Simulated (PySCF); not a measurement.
```xyz
20

C    -2.9978    1.8588   -1.4446
C    -2.4045    1.1820   -0.6567
C    -1.6534    0.3761    0.2854
C    -0.2019    0.8604    0.3566
S     0.7253    0.4154   -1.1583
C     2.0198   -0.6787   -0.4716
C     3.1087    0.0946    0.2477
Si   -1.7573   -1.4755   -0.1578
F    -0.7711   -2.2576    0.8398
F    -3.1838   -2.0165    0.3261
H    -3.5244    2.4534   -2.1290
H    -2.1065    0.5262    1.2768
H    -0.1606    1.9456    0.4581
H     0.3123    0.3951    1.1954
H     1.5362   -1.4036    0.1815
H     2.4230   -1.1980   -1.3401
H     3.8705   -0.5913    0.6124
H     2.7053    0.6425    1.0969
H     3.5745    0.8069   -0.4289
H    -1.5197   -1.9250   -1.5026
```

Geometry: GFN2-xTB.

Level of theory: PBE0/pcSseg-1, SCF density, gas phase, non-relativistic in PySCF 2.14.0.

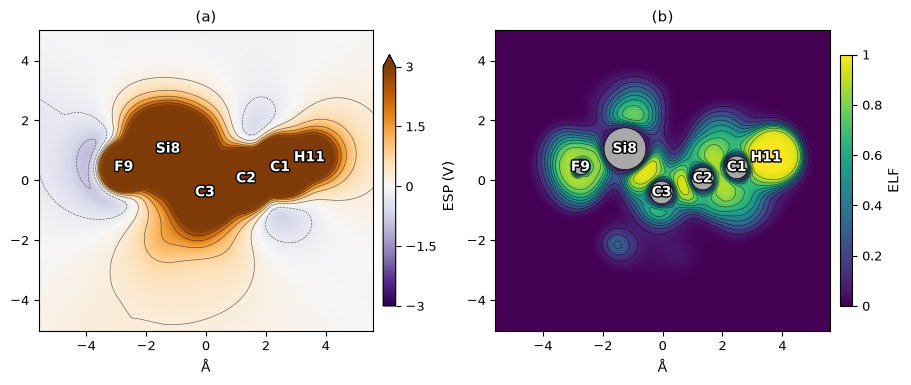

C$_{6}$H$_{10}$F$_{2}$SSi. (a) molecular electrostatic potential; (b) ELF on the plane of atoms C2, C3 and Si8. Grey discs cover the atomic cores in the ELF map.

What do the fields say about this system?

The section cuts through C, Si, F and H sites.
C–C (1.20 Å): the ELF peaks at about 0.80 between the atoms; a multiple bond.
Si–F (1.61 Å): the ELF peaks at about 0.85 in the valence shell of F, 0.6 Å from its nucleus, and is about 0.50 at the midpoint.
C–Si (1.91 Å): the ELF peaks at about 1 between the atoms, as expected for localised, covalent bonding.
C–H (1.05 Å): the ELF climbs to about 1 towards the hydrogen, as it does in any bond to H: an ordinary covalent bond to hydrogen.
The ELF also peaks beside F9, away from the bonds: lone-pair regions.
Outside the dense part of the molecule the potential is most negative (−1.0 V) near F9.

Time and hardware: the PBE0/pcSseg-1 NMR shielding run behind this (20 atoms in its input) needed 1.9 min of wall time on one thread of Arm Neoverse N1, with a peak memory of 1.1 GiB. The host was shared with other jobs, which can slow a run.
